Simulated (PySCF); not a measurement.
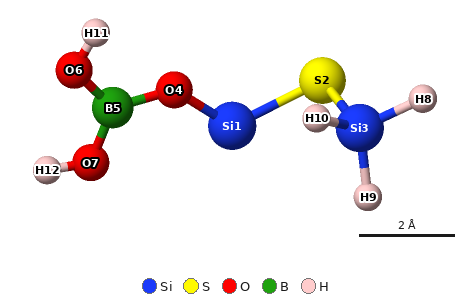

The input geometry (ball-and-stick view, seen at a tilt; atoms are numbered from 1 in the order of the input). Bond lengths as drawn: B–O 1.36 to 1.37 Å, H–O 0.96 Å, H–Si 1.49 to 1.50 Å, O–Si 1.68 Å and S–Si 2.13 to 2.17 Å.

# EPR calculation, with input and output: BSi₂H₅SO₃

System: BSi₂H₅SO₃, multiplicity 3, SMILES OB(O)O[Si]S[SiH3].
Method: UKS B3LYP, IGLO-III on B O S Si, pcH-1 on H, non-relativistic, mean-field spin-orbit, GIAO (PySCF 2.14.0).

Input file:
```
{"job": {"kind": "epr"}, "charge": 0, "multiplicity": 3}
Si    -0.285347    -0.856888     1.017555
S     -2.131004     0.057745     1.568633
Si    -3.009329     0.137888    -0.413121
O      0.966432     0.186609     0.613141
B      2.235441    -0.067314     0.162920
O      3.082113     0.962544    -0.114593
O      2.639170    -1.355741    -0.002091
H     -4.306928     0.868682    -0.276892
H     -3.259864    -1.238796    -0.925564
H     -2.106654     0.873893    -1.343866
H      2.668749     1.815635     0.050157
H      3.545776    -1.411846    -0.319334
```

The first line tells a small driver script what to run in PySCF; the rest is the geometry in Å.

Run on 1 CPU thread, shared host.

Launch command:
```bash
OMP_NUM_THREADS=1 python <driver script> task.json out
```

The program's output:
```
UKS, coarse grid
  cycle   1  E = -1230.81093506  |g| = 8.62e-01
  cycle   2  E = -1230.21495544  |g| = 1.50e+00
  cycle   3  E = -1231.04547205  |g| = 2.18e-01
  cycle   4  E = -1231.06160128  |g| = 1.05e-01
  cycle   5  E = -1231.06532728  |g| = 1.75e-02
  cycle   6  E = -1231.06546812  |g| = 7.41e-03
  cycle   7  E = -1231.06549547  |g| = 2.30e-03
  cycle   8  E = -1231.06549961  |g| = 1.49e-03
  cycle   9  E = -1231.06550046  |g| = 3.93e-04
UKS, final grid
  cycle   1  E = -1231.06553955  |g| = 5.76e-04
  cycle   2  E = -1231.06553935  |g| = 9.76e-04
  cycle   3  E = -1231.06553970  |g| = 9.06e-05
  cycle   4  E = -1231.06553970  |g| = 3.05e-05
  cycle   5  E = -1231.06553970  |g| = 2.27e-05
E = -1231.06553970 Eh   <S^2> = 2.0037 (exact 2.0000)
g shifts (ppm)      1          2          3
  rmc          -176       -176       -176
  gc             41         24         47
  oz_so       -2597        724       1974
  total       -2732        572       1845
hyperfine (MHz)  atom isotope    a_iso     a_fc   dipolar eigenvalues
    0  29Si    -647.46    -648.92    -76.34      4.40     71.94
    1   33S      15.87      15.72    -14.71    -11.12     25.83
    2  29Si     -45.04     -45.07     -4.10      1.55      2.55
    3   17O     -19.67     -19.60    -13.32     -0.86     14.18
    4   11B      -2.48      -2.47     -1.23     -0.21      1.45
    5   17O      -0.85      -0.86     -0.90     -0.04      0.94
    6   17O      -0.45      -0.45     -0.52     -0.03      0.54
    7    1H      25.48      25.48     -1.26     -0.54      1.80
    8    1H       0.53       0.53     -2.13     -0.80      2.93
    9    1H      -0.55      -0.55     -2.05     -0.71      2.77
   10    1H      -0.41      -0.40     -1.42     -0.71      2.13
   11    1H      -0.34      -0.34     -1.14     -0.91      2.06
zero-field splitting (cm-1)  D = -0.4790  E = -0.0623  (spin-spin -0.1580, spin-orbit -0.6061)
```

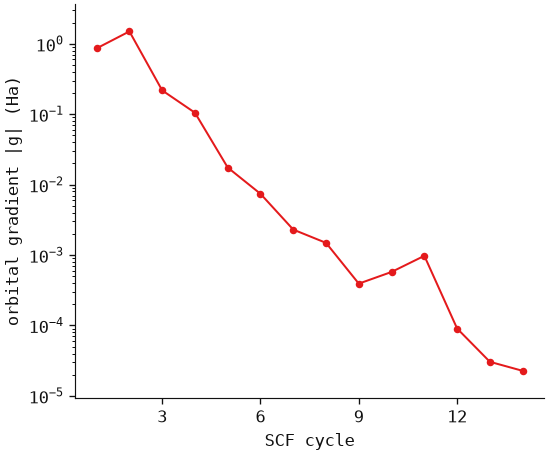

Convergence of the self-consistent field: orbital gradient |g| against the SCF cycle. All cycles printed in the log are drawn one after another.

Key numbers:

```csv
quantity,value
outcome,converged
total energy,−1231.065540 hartree
⟨S²⟩,2.004
isotropic g,2.0022
wall time,2.4 min
peak memory,1.3 GiB
```

Hardware used: one thread of Arm Neoverse V1. The machine was shared with other jobs.
